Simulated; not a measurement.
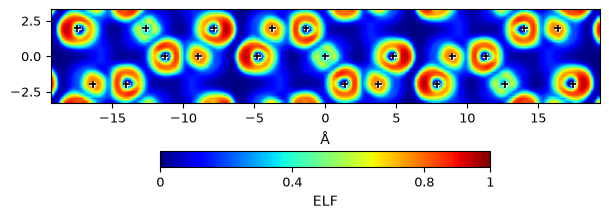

The electron localisation function on a plane through atoms (crosses mark nuclei in the plane).

Level of theory: DFT, r2SCAN+rVV10, plane waves, PAW.

Candidates:
A. SnB2Se4, a = 13.51 Å, b = 3.63 Å, c = 6.40 Å, α = 90.00°, β = 98.18°, γ = 90.00°. Space group C2/m; a cell that goes back to a database of computed crystals (as listed there, or changed since), not necessarily the ambient phase; started from the TiCr2S4-12 prototype, which need not be the ambient phase.
B. Nb2SnAs4, a = 5.19 Å, b = 5.19 Å, c = 12.91 Å, α = 90.00°, β = 90.00°, γ = 90.00°. Space group I4/mmm; a cell that goes back to a database of computed crystals (as listed there, or changed since), not necessarily the ambient phase; started from the K2MgH4-139 prototype, which need not be the ambient phase.
C. PdRh2S4, a = 3.41 Å, b = 3.41 Å, c = 37.98 Å, α = 90.00°, β = 90.00°, γ = 120.00°. Space group R-3m; a cell that goes back to a database of computed crystals (as listed there, or changed since), not necessarily the ambient phase; started from the MgIn2Se4-166 prototype, which need not be the ambient phase; computed without spin polarisation.

### Which system is this?

Candidate C: PdRh2S4 on the (110) plane of the conventional cell, which holds Pd, Rh and S. Rh–S (2.24 Å): the ELF peaks at about 0.85 in the valence shell of S, 0.8 Å from its nucleus, and is about 0.40 at the midpoint. Pd–S (2.39 Å): the ELF peaks at about 0.90 in the valence shell of S, 0.8 Å from its nucleus, and is about 0.40 at the midpoint.

Wall time of the runs with 7 atoms in the input: r2SCAN+rVV10 single point, 42 s; r2SCAN+rVV10 relaxation (2 runs), 2.5 to 3.3 min each. They ran on 4 threads of Arm Neoverse V1. Launch command: `dft run input.yaml --threads 4 --pin off --max-ram 4608MiB --backend cpu --events-out ev --progress --plain --runs-dir out`. Each time covers all that its run computed. The hosts were shared with other jobs. The program was a development build.
